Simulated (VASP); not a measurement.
```
Ta N
1.0
     4.39825    0.00000    0.00000
     0.00000    4.39825    0.00000
     0.00000    0.00000    4.39825
Ta N
4 4
Direct
  0.00000 0.00000 0.00000
  0.50000 0.50000 0.00000
  0.50000 0.00000 0.50000
  0.00000 0.50000 0.50000
  0.50000 0.00000 0.00000
  0.00000 0.50000 0.00000
  0.00000 0.00000 0.50000
  0.50000 0.50000 0.50000
```

Space group Fm-3m; a generated structure, not necessarily the stable one.

Computed with Kohn-Sham DFT of a periodic cell, r2SCAN with rVV10, VASP PAW PBE potentials, recommended in VASP.

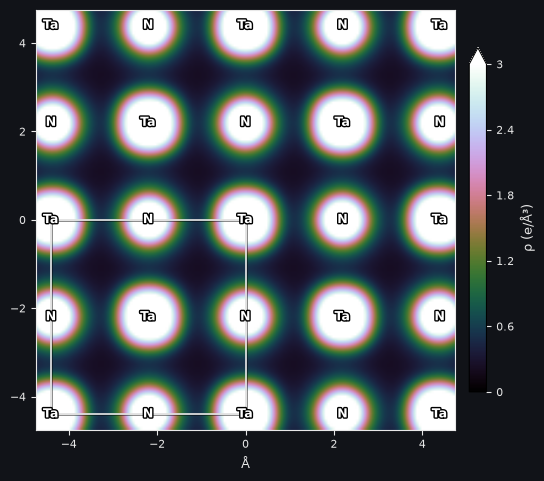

TaN. Valence charge density (pseudo) on the (001) plane of the conventional cell.

What does the map show?

Answer. The plane passes through Ta and N nuclei.
Ta–N (2.20 Å): ρ at the midpoint is about 0.52 e/Å³.
Ta–Ta (3.11 Å): ρ is about 0.23 e/Å³ halfway.
Between the atoms the lowest density in this plane is 0.23 e/Å³.

Cost: the VASP run behind this (2 atoms in its input) took 1.8 min of wall time on one MPI rank of Intel Xeon Platinum 8488C (Sapphire Rapids). Launch command: `mpirun -np 1 vasp_std > vasp.out`. The host was shared with other jobs.
